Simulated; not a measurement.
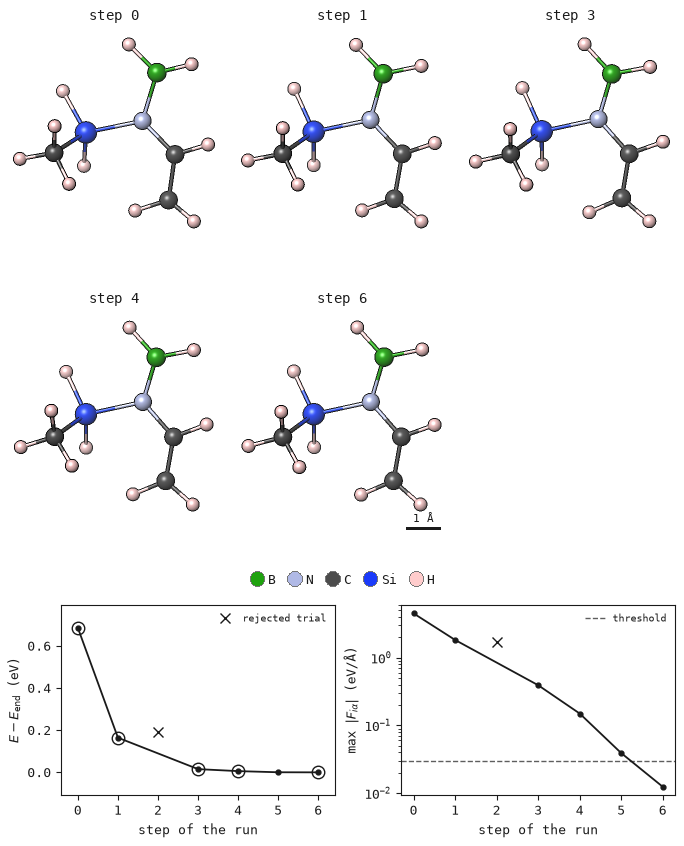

Frames of a relaxation of C$_{3}$H$_{10}$BNSi (coarse preliminary run), marked on the history of the run. Style: ball-and-stick. Shown face on.

The start comes from a force field.

Level of theory: RKS PBE-D4/def2-SVP. Set-up: force threshold 0.03 eV/Å; at most 200 steps.

Describe the path.

Answer. An H atom moves most after the best rigid fit: 0.13 Å. Largest moves by element: H 0.13 Å, C 0.12 Å, N 0.06 Å, B 0.06 Å, Si 0.04 Å. Some distances before and after: B–N 1.533 → 1.420 Å, B–H 1.127 → 1.219 Å, C–H 1.020 → 1.099 Å, C–C 1.401 → 1.349 Å. Bond angles that change, for instance: H–C–H 123.8° → 117.1°, C–C–H 116.7° → 123.4°, N–C–H 118.7° → 112.9°. The energy falls by 0.686 eV in 5 accepted moves (6 points after the start). Largest force component: 4.5 eV/Å at the start, 0.012 eV/Å at the end. The line search rejected the trial step at point 2 of the run, counted from 0. From step 0 to 1: an H atom moves most (0.12 Å), energy −0.521 eV. From step 1 to 3: an H atom moves most (0.10 Å), energy −0.149 eV. From step 3 to 4: an H atom moves most (0.10 Å), energy −0.009 eV. From step 4 to 6: an H atom moves most (0.07 Å), energy −0.006 eV.

| step | E − E(0), eV | largest force component, eV/Å | note |
| --- | --- | --- | --- |
| 0 | 0.0000 | 4.5057 |  |
| 1 | -0.5212 | 1.8270 |  |
| 2 | -0.4944 | 1.7190 | rejected |
| 3 | -0.6704 | 0.3921 |  |
| 4 | -0.6798 | 0.1497 |  |
| 5 | -0.6853 | 0.0390 |  |
| 6 | -0.6857 | 0.0124 |  |

The run behind this (16 atoms in its input) took 15 s of wall time on 4 threads of Arm Neoverse V2. Launch command: `dft run in.yaml --threads 4 --pin off --events-out ev --progress --plain --max-ram 11315MiB`. The host was shared, and the program was a development build.
